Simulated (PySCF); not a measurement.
# CH2InSi (doublet): what the fields show

Input file:

```
# C=[Si][In]
import pyscf.grad
from pyscf import gto, dft

mol = gto.Mole()
mol.atom = [
    ('C', (-0.646678, -1.994184, 0.578607)),
    ('In', (0.396228, -2.979313, -1.792363)),
    ('Si', (-0.541713, -0.729347, -0.661912)),
    ('H', (-0.397516, -3.071426, 0.621722)),
    ('H', (-1.048220, -1.704148, 1.564780)),
]
mol.basis = 'def2-tzvpd'
mol.max_memory = 3720
mol.ecp = {'In': 'def2-svp'}
mol.spin = 1
mol.verbose = 3
mol.build()

myscf = dft.UKS(mol, xc='pbe0')
myscf = myscf.density_fit(auxbasis='def2-universal-jkfit')
myscf.conv_tol = 1e-09
myscf.max_cycle = 100
myscf.grids.level = 3
myscf.kernel()
if not myscf.converged:
    myscf = myscf.newton().run(myscf.mo_coeff, myscf.mo_occ)
for _ in range(3):
    mo, _, stable, _ = myscf.stability(return_status=True)
    if stable:
        break
    myscf.kernel(myscf.make_rdm1(mo, myscf.mo_occ))

etot = myscf.e_tot
print('E(%s) = %.9f' % ('PBE0', etot))
grad = myscf.Gradients().kernel()
dip = myscf.dip_moment()
pop, q = myscf.mulliken_pop()
```

Launched as:

```sh
OMP_NUM_THREADS=2 python run.py
```

Geometry: PBE0-D4/def2-SVP; core potentials replace the inner electrons of In.

Computed with Gaussian-basis quantum chemistry of an isolated molecule with PySCF, energy and nuclear gradient, functional PBE0 (PySCF 2.14.0).

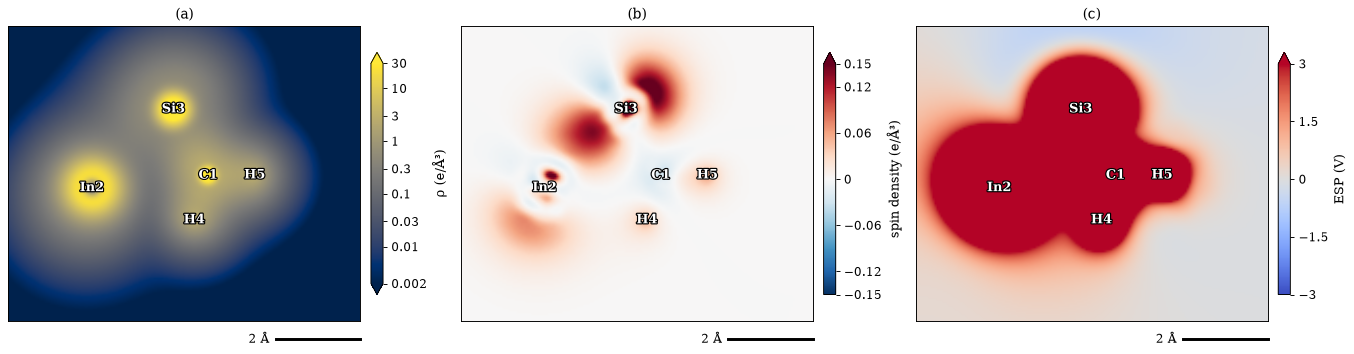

Figure 1. (a) electron density; (b) spin density (α minus β); (c) molecular electrostatic potential on the molecular plane.

Question: Interpret the plot.

Answer:
- Atoms in the plane: C, In, Si and H.
- C–Si (1.77 Å): ρ is about 1 e/Å³ halfway.
- In–Si (2.69 Å): the density is about 0.3 e/Å³ at the midpoint.
- C–H (1.10 Å): the density is about 1.9 e/Å³ at the midpoint.
- The unpaired spin (1 electron) lies mostly on Si3 (about 0.6) and In2 (about 0.4), in electrons by Hirshfeld's partition.
- In this plane, outside the dense part of the molecule, the potential is most negative (−0.6 V) near Si3.

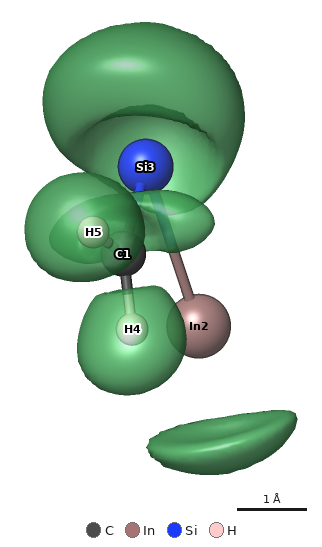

Figure 2. Isosurface of the ELF at 0.8 (green), seen at an oblique angle. Only the valence region is drawn (cores and ρ < 0.01 e/Å³ removed).

Question: Identify the bonds, lone pairs and shells in this picture.

Answer: At this value the surface marks out one region between bonded C–Si atoms (shared pairs), two regions around hydrogen nuclei, one lobe on In, pointing away from the bonds (non-bonding electrons) and one lobe on Si, pointing away from the bonds (non-bonding electrons). Along the contacts the grid gives the following. C–Si (1.77 Å): the ELF peaks at about 0.90 between the atoms (localised, covalent bonding). In–Si (2.69 Å): the ELF peaks at about 0.55 in the valence shell of Si, 1.1 Å from its nucleus, and is about 0.40 at the midpoint.

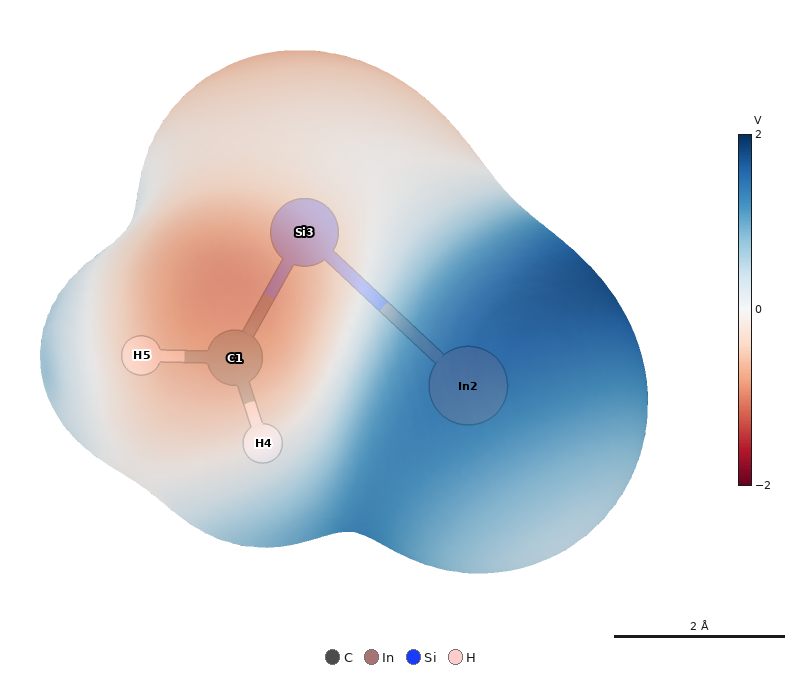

Figure 3. The molecular electrostatic potential painted on the density surface at 0.002 e/bohr³, seen at a tilt; red is negative and blue positive.

Question: Describe the electrostatic potential map.

Answer: The most negative region (about −1.0 V) lies over C1 and Si3, the most positive (about +1.8 V) over In2.

The PySCF run behind this (5 atoms in its input) took 2.3 min (wall time) on 2 threads of Arm Neoverse V2. The host was shared with other jobs, which can slow a run.
